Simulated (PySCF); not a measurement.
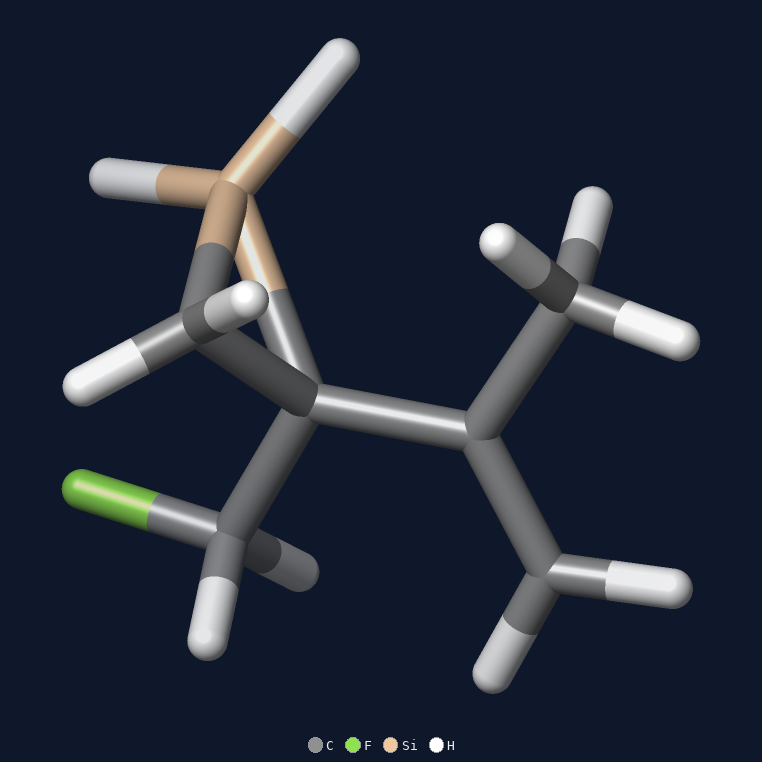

The computed structure is the end point of a GFN2-xTB optimisation. No frequency run is at hand to confirm it as a minimum. Properties computed with PBE0/pcSseg-1, gas phase (PySCF 2.14.0).

Computed properties:

The species is C₆H₁₁FSi (`C=C(C)[C@@]1(CF)C[SiH2]1`).
- dipole moment: 1.28 D
- HOMO energy (Kohn–Sham orbital): −6.58 eV
- LUMO energy (Kohn–Sham orbital): −0.15 eV
- HOMO–LUMO gap: 6.42 eV

The geometry is semi-empirical. Around Si such bond lengths and angles can be off by a tenth of an ångström or more and by several degrees, and values that hang on the shape move with them.

Cost: the PBE0/pcSseg-1 NMR shielding run behind this (19 atoms in its input) took 70 s of wall time on one thread of Arm Neoverse N1, with a peak memory of 0.89 GiB. The host was shared with other jobs.
